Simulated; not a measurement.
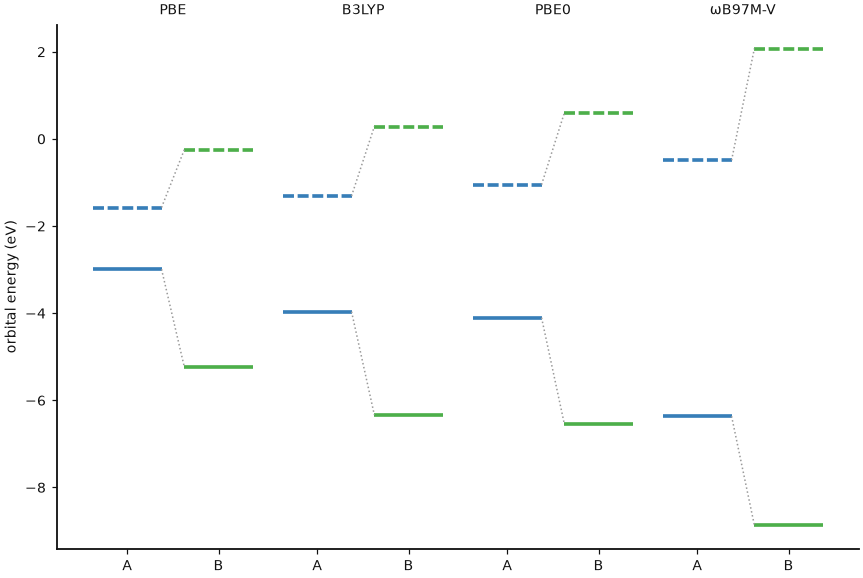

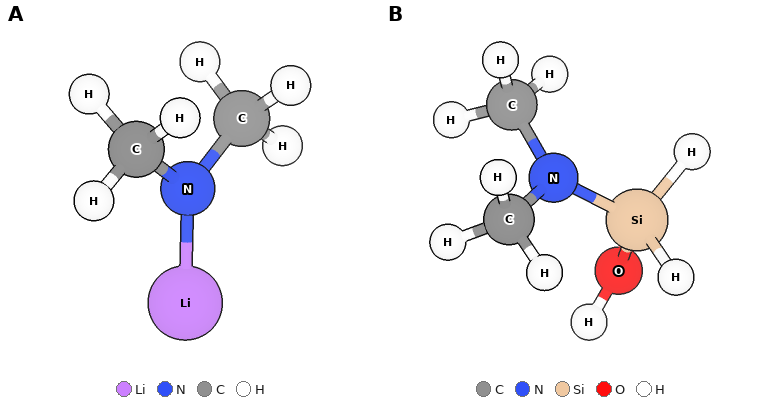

One change: A, C₂H₆LiN (SMILES [Li][N](C)C), becomes B, C₂H₉NOSi (SMILES CN(C)[SiH2]O). Li on N is replaced by SiH₃O (bound through Si). HOMO (solid) and LUMO (dashed) computed in def2-TZVPP at PBE0-D4/def2-TZVP geometries, both minima by their frequencies, gas phase. Empty levels above zero depend strongly on the basis.

**What does the change do to HOMO and LUMO?**

PBE: the HOMO falls by 2.25 eV, the LUMO rises by 1.33 eV, and the separation goes from 1.42 to 4.99 eV. B3LYP: the HOMO falls by 2.37 eV, the LUMO rises by 1.60 eV, and the separation goes from 2.66 to 6.62 eV. PBE0: the HOMO falls by 2.44 eV, the LUMO rises by 1.65 eV, and the separation goes from 3.05 to 7.14 eV. ωB97M-V: the HOMO falls by 2.50 eV, the LUMO rises by 2.57 eV, and the separation goes from 5.87 to 10.94 eV.

**Do the functionals agree on the effect?**

They agree on the direction for both levels; the HOMO shift lies between −2.50 and −2.25 eV and the LUMO shift between 1.33 and 2.57 eV, while the separations themselves differ by up to 6.0 eV between functionals.

Note: one conformer of each flexible molecule.
